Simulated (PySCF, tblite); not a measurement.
# CH₄O₃S: protonation, part 2 of 4

tblite 0.8.0 and PySCF 2.14.0. Atoms count from 0.

## 9. Single point (CH₅O₃S+, C[S@](=O)(O)=[OH+]): PBE0-D3(BJ)/def2-TZVP

Geometry: PBE0-D3(BJ)/def2-SVP.

Job settings and geometry (Å):

```
{"job": {"kind": "sp", "xc": "PBE0", "basis": "def2-TZVP", "d3": "d3bj", "grid": 2}, "charge": 1, "multiplicity": 1}
C     -1.200331    -0.176786     0.169853
S      0.423827     0.412117    -0.095802
O      0.863969     1.174189     1.202164
O      0.603398     1.253887    -1.229261
O      1.258063    -0.921654    -0.088891
H     -1.210568    -0.853059     1.035848
H     -1.820034     0.716158     0.340138
H     -1.504873    -0.697414    -0.750357
H      2.107577    -0.841953    -0.572085
H      1.005350     0.614292     1.990647
```

Standard output:

```text
coarse grid: 9072 points
cycle   1  E = -664.1605441490  dE =  1.649e+00  |g| = 1.124e+00  |ddm| = 2.583e+00
cycle   2  E = -663.5641643748  dE =  5.964e-01  |g| = 2.162e+00  |ddm| = 1.760e+00
cycle   3  E = -664.3674758651  dE = -8.033e-01  |g| = 3.164e-01  |ddm| = 1.240e+00
cycle   4  E = -664.3836379730  dE = -1.616e-02  |g| = 1.123e-01  |ddm| = 2.232e-01
cycle   5  E = -664.3857137790  dE = -2.076e-03  |g| = 2.181e-02  |ddm| = 6.511e-02
cycle   6  E = -664.3858177992  dE = -1.040e-04  |g| = 4.963e-03  |ddm| = 1.675e-02
cycle   7  E = -664.3858228920  dE = -5.093e-06  |g| = 1.144e-03  |ddm| = 3.424e-03
final grid: 83440 points
cycle   8  E = -664.3840228422  dE = -4.400e-05  |g| = 9.319e-03  |ddm| = 2.791e-02
cycle   9  E = -664.3840086761  dE =  1.417e-05  |g| = 1.227e-02  |ddm| = 1.192e-02
cycle  10  E = -664.3840373112  dE = -2.864e-05  |g| = 2.616e-03  |ddm| = 7.688e-03
cycle  11  E = -664.3840384248  dE = -1.114e-06  |g| = 5.367e-04  |ddm| = 1.628e-03
cycle  12  E = -664.3840384753  dE = -5.050e-08  |g| = 1.675e-04  |ddm| = 3.544e-04
cycle  13  E = -664.3840384801  dE = -4.808e-09  |g| = 4.211e-05  |ddm| = 1.121e-04
converged SCF energy = -664.3840384801
```

Run time: 11 s. Hardware: 1 thread of Arm Neoverse N1, shared host; peak memory 0.63 GiB.

## 10. Single point (CH₄O₃S): PBE0-D3(BJ)/def2-TZVP in N,N-dimethylformamide

Geometry: PBE0-D3(BJ)/def2-SVP.

Job settings and geometry (Å):

```
{"job": {"kind": "sp", "xc": "PBE0", "basis": "def2-TZVP", "d3": "d3bj", "grid": 2, "solvent": "N,N-dimethylformamide"}, "charge": 0, "multiplicity": 1}
C     -1.085212    -0.281478     0.033979
S      0.467051     0.565831    -0.069083
O      0.880512     0.983045     1.259204
O      0.415909     1.491069    -1.175706
O      1.440293    -0.667455    -0.494124
H     -1.021012    -1.044650     0.818397
H     -1.836885     0.476467     0.289621
H     -1.304111    -0.725434    -0.944439
H      2.071699    -0.782800     0.232670
```

Standard output:

```text
final grid: 78072 points
cycle   1  E = -664.1014519548  dE = -1.645e-03  |g| = 5.304e-02  |ddm| = 1.735e-01
cycle   2  E = -664.1005225275  dE =  9.294e-04  |g| = 9.234e-02  |ddm| = 7.983e-02
cycle   3  E = -664.1019802334  dE = -1.458e-03  |g| = 5.405e-03  |ddm| = 4.961e-02
cycle   4  E = -664.1019845538  dE = -4.320e-06  |g| = 2.526e-03  |ddm| = 4.574e-03
cycle   5  E = -664.1019855327  dE = -9.789e-07  |g| = 9.783e-04  |ddm| = 1.911e-03
cycle   6  E = -664.1019856895  dE = -1.568e-07  |g| = 3.486e-04  |ddm| = 8.130e-04
cycle   7  E = -664.1019857104  dE = -2.089e-08  |g| = 1.077e-04  |ddm| = 2.607e-04
cycle   8  E = -664.1019857124  dE = -1.956e-09  |g| = 2.561e-05  |ddm| = 6.803e-05
converged SCF energy = -664.1019857124
```

Wall time 9.8 s (1 thread of Arm Neoverse N1, shared host); peak memory 0.63 GiB.

## 11. Single point (CH₅O₃S+, C[S@](=O)(O)=[OH+]): PBE0-D3(BJ)/def2-TZVP in N,N-dimethylformamide

Geometry: PBE0-D3(BJ)/def2-SVP.

Job settings and geometry (Å):

```
{"job": {"kind": "sp", "xc": "PBE0", "basis": "def2-TZVP", "d3": "d3bj", "grid": 2, "solvent": "N,N-dimethylformamide"}, "charge": 1, "multiplicity": 1}
C     -1.200331    -0.176786     0.169853
S      0.423827     0.412117    -0.095802
O      0.863969     1.174189     1.202164
O      0.603398     1.253887    -1.229261
O      1.258063    -0.921654    -0.088891
H     -1.210568    -0.853059     1.035848
H     -1.820034     0.716158     0.340138
H     -1.504873    -0.697414    -0.750357
H      2.107577    -0.841953    -0.572085
H      1.005350     0.614292     1.990647
```

Standard output:

```text
final grid: 83440 points
cycle   1  E = -664.4933909159  dE = -1.318e-03  |g| = 7.898e-02  |ddm| = 2.050e-01
cycle   2  E = -664.4906563266  dE =  2.735e-03  |g| = 1.490e-01  |ddm| = 1.176e-01
cycle   3  E = -664.4945353781  dE = -3.879e-03  |g| = 6.505e-03  |ddm| = 7.670e-02
cycle   4  E = -664.4945405780  dE = -5.200e-06  |g| = 3.393e-03  |ddm| = 4.570e-03
cycle   5  E = -664.4945424911  dE = -1.913e-06  |g| = 5.936e-04  |ddm| = 1.991e-03
cycle   6  E = -664.4945425548  dE = -6.361e-08  |g| = 1.550e-04  |ddm| = 4.763e-04
cycle   7  E = -664.4945425586  dE = -3.855e-09  |g| = 6.097e-05  |ddm| = 1.140e-04
converged SCF energy = -664.4945425586
```

Wall time 10 s (1 thread of Arm Neoverse N1, shared host); peak memory 0.64 GiB.

## 12. Relaxing the molecule with GFN2-xTB

This step treats CH₅O₃S+, `CS(=O)(=O)[OH2+]`.

Job settings and geometry (Å):

```
{"job": {"kind": "relax", "xc": "GFN2-xTB", "basis": "xTB"}, "charge": 1, "multiplicity": 1}
C     -1.069000    -0.287600     0.028700
S      0.456300     0.574500    -0.092100
O      0.898000     0.975400     1.262400
O      0.413400     1.505700    -1.196300
O      1.437100    -0.671300    -0.482800
H     -1.032000    -1.046400     0.809600
H     -1.836500     0.482300     0.278600
H     -1.292700    -0.716400    -0.939400
H      2.080700    -0.789600     0.231400
H      1.431400    -1.088600    -1.386000
```

Standard output:

```text
step      E/eV     max force
  0    -533.39601    6.681
  1    -533.95213    3.002
  2    -534.10748    1.556
  3    -534.17247    2.083
  4    -534.23302    0.778
  5    -534.29931    1.160
  6    -534.36774    1.336
  7    -534.40199    0.695
  8    -534.42085    0.344
  9    -534.43372    0.375
 10    -534.44211    0.378
 11    -534.44557    0.149
 12    -534.44731    0.141
 13    -534.44860    0.172
 14    -534.44989    0.184
 15    -534.45140    0.134
 16    -534.45354    0.163
 17    -534.45615    0.205
 18    -534.45841    0.196
 19    -534.45985    0.122
 20    -534.46101    0.118
 21    -534.46252    0.200
 22    -534.46419    0.192
 23    -534.46544    0.145
 24    -534.46623    0.071
 25    -534.46678    0.100
 26    -534.46722    0.099
 27    -534.46756    0.063
 28    -534.46781    0.061
 29    -534.46811    0.106
 30    -534.46853    0.145
 31    -534.46909    0.138
 32    -534.46965    0.061
 33    -534.47000    0.051
 34    -534.47028    0.071
 35    -534.47068    0.091
 36    -534.47108    0.073
 37    -534.47135    0.049
 38    -534.47159    0.046
 39    -534.47188    0.075
 40    -534.47222    0.076
 41    -534.47263    0.080
 42    -534.47306    0.087
 43    -534.47342    0.056
 44    -534.47370    0.052
 45    -534.47391    0.063
 46    -534.47408    0.038
 47    -534.47422    0.039
 48    -534.47454    0.044
 49    -534.47463    0.020
 50    -534.47468    0.018
 51    -534.47470    0.016
 52    -534.47473    0.013
 53    -534.47475    0.017
 54    -534.47478    0.022
 55    -534.47481    0.020
 56    -534.47484    0.019
 57    -534.47486    0.013
 58    -534.47488    0.014
 59    -534.47490    0.022
 60    -534.47493    0.025
 61    -534.47495    0.017
 62    -534.47496    0.007
```

Step by step: (not every step is listed)

```
step  energy from step 0 (eV)  largest force (eV/Å)
   0                   0.0000                6.6814
   1                  -0.5561                3.0021
   2                  -0.7115                1.5559
   3                  -0.7765                2.0825
   4                  -0.8370                0.7777
   5                  -0.9033                1.1599
   6                  -0.9717                1.3362
   7                  -1.0060                0.6948
   8                  -1.0248                0.3441
  12                  -1.0513                0.1406
  16                  -1.0575                0.1632
  20                  -1.0650                0.1178
  24                  -1.0702                0.0712
  28                  -1.0718                0.0613
  32                  -1.0736                0.0607
  36                  -1.0751                0.0728
  40                  -1.0762                0.0760
  44                  -1.0777                0.0521
  48                  -1.0785                0.0437
  52                  -1.0787                0.0135
  56                  -1.0788                0.0189
  57                  -1.0788                0.0134
  58                  -1.0789                0.0142
  59                  -1.0789                0.0222
  60                  -1.0789                0.0249
  61                  -1.0789                0.0166
  62                  -1.0789                0.0070
```

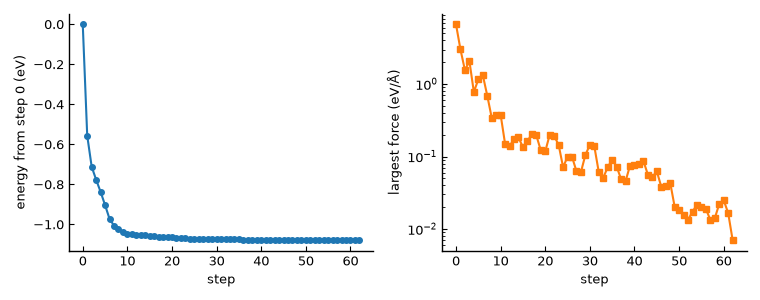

Energy and largest force along the relaxation.

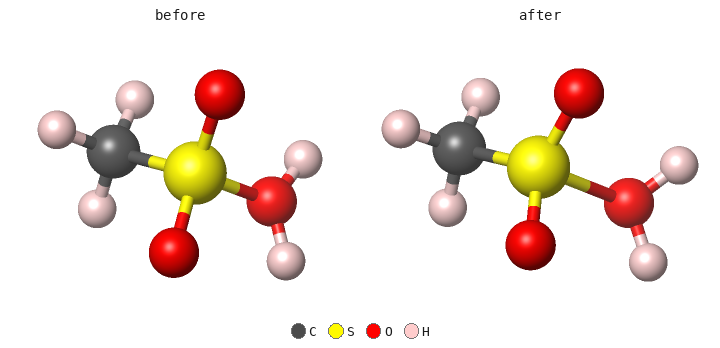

Before and after, at one scale.

Distances of close pairs at the start and the end, largest changes first:

```csv
bond,before (Å),after (Å),change (Å)
S1–O4,1.633,1.994,+0.361
S1–O2,1.480,1.403,-0.077
S1–O3,1.445,1.403,-0.042
C0–H6,1.115,1.088,-0.028
O4–H9,0.995,0.976,-0.019
C0–S1,1.756,1.774,+0.018
O4–H8,0.969,0.976,+0.007
C0–H5,1.089,1.084,-0.005
```

The next job starts from the end point, and lists it.

## 13. Vibrational analysis with GFN2-xTB

Job settings and geometry (Å):

```
{"job": {"kind": "ir", "xc": "GFN2-xTB", "basis": "xTB"}, "charge": 1, "multiplicity": 1}
C     -1.187160    -0.242386     0.073349
S      0.306300     0.707247    -0.052426
O      0.903659     1.050218     1.170219
O      0.464596     1.425019    -1.247925
O      1.455416    -0.859427    -0.502413
H     -1.066589    -0.991844     0.847626
H     -1.982033     0.445904     0.351672
H     -1.410597    -0.684511    -0.891034
H      2.144172    -1.070969     0.155860
H      1.859021    -0.841317    -1.390777
```

Standard output:

```text
mode    cm-1     km/mol
  1     100.2      0.02
  2     183.5     26.88
  3     194.1      9.10
  4     224.6     28.81
  5     280.1      1.44
  6     331.7     42.34
  7     417.9    255.89
  8     442.0     69.44
  9     553.7    367.85
 10     555.3     60.19
 11     702.5    109.22
 12     834.1     73.37
 13     871.0     14.10
 14    1195.4    213.74
 15    1263.9    112.84
 16    1361.8     54.25
 17    1375.3     18.32
 18    1379.1    169.10
 19    1399.4    475.84
 20    3035.0     32.41
 21    3063.5     19.46
 22    3083.1     17.94
 23    3343.9    210.87
 24    3381.5    131.79
ZPE 176.884  H(298)-E 198.568  G(298)-E 96.841 kJ/mol  S 341.19 J/(mol K)
```

The strongest bands and the atoms that carry them (share of the mass-weighted mode):

```
cm⁻¹  km/mol                               atoms
 418   255.9  S1 35 %, O4 27 %, O2 10 %, O3 10 %
 554   367.9           H9 42 %, H8 22 %, O4 21 %
1195   213.7           O3 36 %, O2 36 %, S1 22 %
1264   112.8  H5 25 %, H6 25 %, H7 25 %, C0 19 %
1379   169.1                    H9 45 %, H8 45 %
1399   475.8           S1 45 %, O2 27 %, O3 27 %
3344   210.9                    H8 47 %, H9 45 %
3382   131.8                    H9 49 %, H8 48 %
```

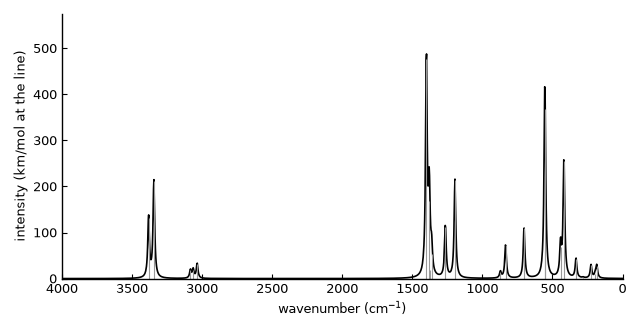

The infrared spectrum from these modes, unscaled. Lines are broadened to a width of 14 cm⁻¹ (Lorentzian).

## 14. Geometry optimisation at PBE0-D3(BJ)/def2-SVP

This step treats CH₅O₃S+, `CS(=O)(=O)[OH2+]`.

Settings changed since step 13:

```diff
@@ -1,2 +1,2 @@
-{"job": {"kind": "ir", "xc": "GFN2-xTB", "basis": "xTB"}, "charge": 1, "multiplicity": 1}
+{"job": {"xc": "PBE0", "basis": "def2-SVP", "d3": "d3bj", "grid": 1, "kind": "geom"}, "charge": 1, "multiplicity": 1}
 C     -1.187160    -0.242386     0.073349
```

Standard output:

```text
step   0  E = -663.85273854  max force = 0.037173
step   1  E = -663.85625483  max force = 0.006339
step   2  E = -663.85639876  max force = 0.001142
step   3  E = -663.85640951  max force = 0.001515
step   4  E = -663.85641385  max force = 0.001098
step   5  E = -663.85642394  max force = 0.000464
step   6  E = -663.85642487  max force = 0.000628
step   7  E = -663.85642205  max force = 0.000397
step   8  E = -663.85642507  max force = 0.000162
optimisation converged
```

It took 42 s on 1 thread of Arm Neoverse N1, shared host.

Relaxation path:

```
step  energy from step 0 (eV)  largest force component (eV/Å)
   0                   0.0000                          1.9115
   1                  -0.0957                          0.3260
   2                  -0.0996                          0.0587
   3                  -0.0999                          0.0779
   4                  -0.1000                          0.0565
   5                  -0.1003                          0.0239
   6                  -0.1003                          0.0323
   7                  -0.1002                          0.0204
   8                  -0.1003                          0.0083
```

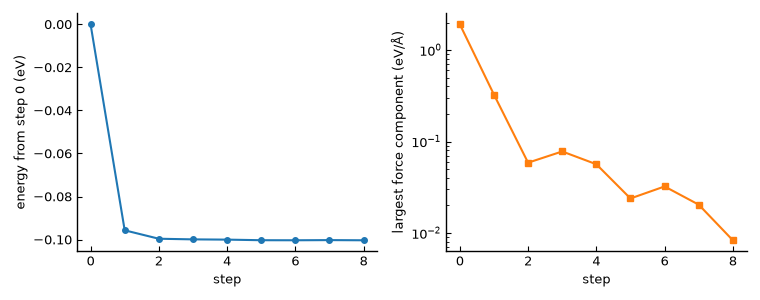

Energy and largest force along the relaxation.

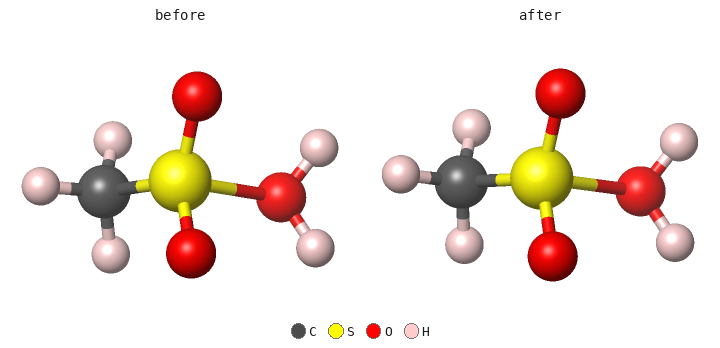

Before and after, at one scale.

Distances of close pairs at the start and the end, largest changes first:

| bond | before (Å) | after (Å) | change (Å) |
| --- | --- | --- | --- |
| S1–O4 | 1.994 | 2.066 | +0.071 |
| S1–O2 | 1.403 | 1.427 | +0.024 |
| S1–O3 | 1.403 | 1.427 | +0.023 |
| C0–H6 | 1.088 | 1.103 | +0.016 |
| C0–S1 | 1.774 | 1.760 | -0.014 |
| C0–H7 | 1.084 | 1.098 | +0.014 |
| C0–H5 | 1.084 | 1.098 | +0.013 |
| O4–H8 | 0.976 | 0.975 | -0.001 |

The final coordinates are the input of the step that follows.

```
                         at the end point                value
  point group (found at 0.08 Å tolerance)                   Cs
rotational constants (GHz, main isotopes)  4.378, 3.848, 3.712
```

## 15. Single point (CH5O3S+, C[S+](=O)=O.O): PBE0-D3(BJ)/def2-TZVP

Geometry: PBE0-D3(BJ)/def2-SVP.

Job settings and geometry (Å):

```
{"job": {"kind": "sp", "xc": "PBE0", "basis": "def2-TZVP", "d3": "d3bj", "grid": 2}, "charge": 1, "multiplicity": 1}
C     -1.197070    -0.138724     0.053107
S      0.351498     0.695370    -0.003659
O      0.934438     0.927229     1.278252
O      0.549964     1.452170    -1.196798
O      1.408327    -0.998192    -0.534271
H     -1.143596    -0.905972     0.836055
H     -1.926717     0.646483     0.315016
H     -1.399208    -0.544206    -0.946824
H      2.085816    -1.262342     0.115533
H      1.835803    -0.933784    -1.408593
```

Standard output:

```text
coarse grid: 9072 points
cycle   1  E = -664.1258067749  dE =  1.466e+00  |g| = 1.140e+00  |ddm| = 2.588e+00
cycle   2  E = -663.4163357636  dE =  7.095e-01  |g| = 2.314e+00  |ddm| = 1.857e+00
cycle   3  E = -664.3547622152  dE = -9.384e-01  |g| = 2.315e-01  |ddm| = 1.284e+00
cycle   4  E = -664.3621333332  dE = -7.371e-03  |g| = 1.205e-01  |ddm| = 1.738e-01
cycle   5  E = -664.3646137313  dE = -2.480e-03  |g| = 2.063e-02  |ddm| = 6.147e-02
cycle   6  E = -664.3647062003  dE = -9.247e-05  |g| = 4.539e-03  |ddm| = 1.512e-02
cycle   7  E = -664.3647104744  dE = -4.274e-06  |g| = 1.162e-03  |ddm| = 3.426e-03
final grid: 83440 points
cycle   8  E = -664.3633636845  dE = -3.706e-05  |g| = 9.736e-03  |ddm| = 2.532e-02
cycle   9  E = -664.3633394866  dE =  2.420e-05  |g| = 1.451e-02  |ddm| = 1.302e-02
cycle  10  E = -664.3633792931  dE = -3.981e-05  |g| = 3.140e-03  |ddm| = 8.748e-03
cycle  11  E = -664.3633809347  dE = -1.642e-06  |g| = 6.374e-04  |ddm| = 1.933e-03
cycle  12  E = -664.3633809979  dE = -6.325e-08  |g| = 3.181e-04  |ddm| = 4.598e-04
cycle  13  E = -664.3633810159  dE = -1.794e-08  |g| = 7.977e-05  |ddm| = 1.986e-04
cycle  14  E = -664.3633810169  dE = -1.015e-09  |g| = 3.048e-05  |ddm| = 5.338e-05
converged SCF energy = -664.3633810169
```

Wall time 12 s (1 thread of Arm Neoverse N1, shared host); peak memory 0.61 GiB.

## 16. Protonation: PBE0-D3(BJ)/def2-TZVP

This step combines the energies above: geometries from PBE0-D3(BJ)/def2-SVP, zero-point and thermal terms from GFN2-xTB.

Job settings and geometry (Å):

```
{"job": {"kind": "pa", "geom": {"xc": "PBE0", "basis": "def2-SVP", "d3": "d3bj", "grid": 1}, "level": {"xc": "PBE0", "basis": "def2-TZVP", "d3": "d3bj", "solvents": ["N,N-dimethylformamide"]}}, "charge": 0, "multiplicity": 1}
C     -1.085212    -0.281478     0.033979
S      0.467051     0.565831    -0.069083
O      0.880512     0.983045     1.259204
O      0.415909     1.491069    -1.175706
O      1.440293    -0.667455    -0.494124
H     -1.021012    -1.044650     0.818397
H     -1.836885     0.476467     0.289621
H     -1.304111    -0.725434    -0.944439
H      2.071699    -0.782800     0.232670
```

Output (the driver's rows laid out field by field):

```text
protonation site by site, PBE0-D3(BJ)/def2-TZVP // PBE0-D3(BJ)/def2-SVP

row 1
  formula                 CH5O3S
  charge                  1
  multiplicity            1
  smiles                  C[S@](=O)(O)=[OH+]
  kept                    yes
  pieces                  1
  point_group             C1
  atom                    2
  element                 O
  electronic              784.68
  enthalpy                765.27
  free_energy             735.2
  solution                N,N-dimethylformamide 981.18
  share_gas               1.0
  share_solution          N,N-dimethylformamide 1.0
```

Wall time 2.5 min (1 thread of Arm Neoverse N1, shared host); peak memory 0.61 GiB.

Energy given off on adding a proton (kJ/mol, gas phase, 298 K for the thermal columns):

```
site             product  electronic  enthalpy  free energy
  O2  C[S@](=O)(O)=[OH+]       784.7     765.3        735.2
```

Free energies in a continuum (kJ/mol, same sign; the bare proton is left unsolvated, so these are no solution acidities or basicities): N,N-dimethylformamide: O2 981.2.

## 17. Single point (CH₄O₃S): LDA/def2-TZVP

Geometry: PBE0-D3(BJ)/def2-SVP.

Job settings and geometry (Å):

```
{"job": {"kind": "sp", "xc": "LDA", "basis": "def2-TZVP", "grid": 2}, "charge": 0, "multiplicity": 1}
C     -1.085212    -0.281478     0.033979
S      0.467051     0.565831    -0.069083
O      0.880512     0.983045     1.259204
O      0.415909     1.491069    -1.175706
O      1.440293    -0.667455    -0.494124
H     -1.021012    -1.044650     0.818397
H     -1.836885     0.476467     0.289621
H     -1.304111    -0.725434    -0.944439
H      2.071699    -0.782800     0.232670
```

Standard output:

```text
coarse grid: 8448 points
cycle   1  E = -660.8837496190  dE =  1.251e+00  |g| = 1.352e+00  |ddm| = 2.650e+00
cycle   2  E = -659.3123298644  dE =  1.571e+00  |g| = 3.234e+00  |ddm| = 2.932e+00
cycle   3  E = -661.1465639541  dE = -1.834e+00  |g| = 4.889e-01  |ddm| = 2.357e+00
cycle   4  E = -661.1858836633  dE = -3.932e-02  |g| = 2.458e-01  |ddm| = 4.698e-01
cycle   5  E = -661.1941811000  dE = -8.297e-03  |g| = 1.021e-01  |ddm| = 1.749e-01
cycle   6  E = -661.1962543513  dE = -2.073e-03  |g| = 2.578e-02  |ddm| = 7.957e-02
cycle   7  E = -661.1963461664  dE = -9.182e-05  |g| = 1.383e-02  |ddm| = 2.162e-02
cycle   8  E = -661.1963790621  dE = -3.290e-05  |g| = 3.615e-03  |ddm| = 9.374e-03
cycle   9  E = -661.1963817463  dE = -2.684e-06  |g| = 4.846e-04  |ddm| = 2.747e-03
final grid: 78072 points
cycle  10  E = -661.1917095383  dE = -3.737e-05  |g| = 3.651e-03  |ddm| = 2.734e-02
cycle  11  E = -661.1917061071  dE =  3.431e-06  |g| = 5.353e-03  |ddm| = 5.711e-03
cycle  12  E = -661.1917118596  dE = -5.753e-06  |g| = 1.565e-03  |ddm| = 4.086e-03
cycle  13  E = -661.1917122773  dE = -4.177e-07  |g| = 5.113e-04  |ddm| = 1.267e-03
cycle  14  E = -661.1917123200  dE = -4.265e-08  |g| = 1.400e-04  |ddm| = 3.538e-04
cycle  15  E = -661.1917123233  dE = -3.326e-09  |g| = 5.405e-05  |ddm| = 1.175e-04
converged SCF energy = -661.1917123233
```

It took 17 s on 1 thread of Arm Neoverse N1, shared host; peak memory 0.46 GiB.

## 18. Single point (CH₅O₃S+, C[S@](=O)(O)=[OH+]): LDA/def2-TZVP

Geometry: PBE0-D3(BJ)/def2-SVP.

Job settings and geometry (Å):

```
{"job": {"kind": "sp", "xc": "LDA", "basis": "def2-TZVP", "grid": 2}, "charge": 1, "multiplicity": 1}
C     -1.200331    -0.176786     0.169853
S      0.423827     0.412117    -0.095802
O      0.863969     1.174189     1.202164
O      0.603398     1.253887    -1.229261
O      1.258063    -0.921654    -0.088891
H     -1.210568    -0.853059     1.035848
H     -1.820034     0.716158     0.340138
H     -1.504873    -0.697414    -0.750357
H      2.107577    -0.841953    -0.572085
H      1.005350     0.614292     1.990647
```

Standard output:

```text
coarse grid: 9072 points
cycle   1  E = -661.2044372156  dE =  1.575e+00  |g| = 1.281e+00  |ddm| = 2.641e+00
cycle   2  E = -659.5136325190  dE =  1.691e+00  |g| = 3.275e+00  |ddm| = 2.494e+00
cycle   3  E = -661.4004882893  dE = -1.887e+00  |g| = 6.693e-01  |ddm| = 2.025e+00
cycle   4  E = -661.4755297268  dE = -7.504e-02  |g| = 2.509e-01  |ddm| = 5.050e-01
cycle   5  E = -661.4845538941  dE = -9.024e-03  |g| = 8.822e-02  |ddm| = 1.677e-01
cycle   6  E = -661.4862889092  dE = -1.735e-03  |g| = 1.914e-02  |ddm| = 6.459e-02
cycle   7  E = -661.4863510320  dE = -6.212e-05  |g| = 8.118e-03  |ddm| = 1.341e-02
cycle   8  E = -661.4863634941  dE = -1.246e-05  |g| = 2.375e-03  |ddm| = 5.658e-03
cycle   9  E = -661.4863642896  dE = -7.955e-07  |g| = 1.102e-03  |ddm| = 1.751e-03
final grid: 83440 points
cycle  10  E = -661.4794110946  dE = -5.172e-05  |g| = 5.099e-03  |ddm| = 2.774e-02
cycle  11  E = -661.4794024595  dE =  8.635e-06  |g| = 8.663e-03  |ddm| = 6.960e-03
cycle  12  E = -661.4794148983  dE = -1.244e-05  |g| = 2.322e-03  |ddm| = 5.212e-03
cycle  13  E = -661.4794158338  dE = -9.354e-07  |g| = 6.941e-04  |ddm| = 1.698e-03
cycle  14  E = -661.4794158927  dE = -5.891e-08  |g| = 3.596e-04  |ddm| = 5.080e-04
cycle  15  E = -661.4794159160  dE = -2.334e-08  |g| = 5.735e-05  |ddm| = 2.164e-04
cycle  16  E = -661.4794159166  dE = -5.480e-10  |g| = 2.092e-05  |ddm| = 4.338e-05
converged SCF energy = -661.4794159166
```

Run time: 21 s. Hardware: 1 thread of Arm Neoverse N1, shared host; peak memory 0.46 GiB.

(Part 2 of 4 ends here.)
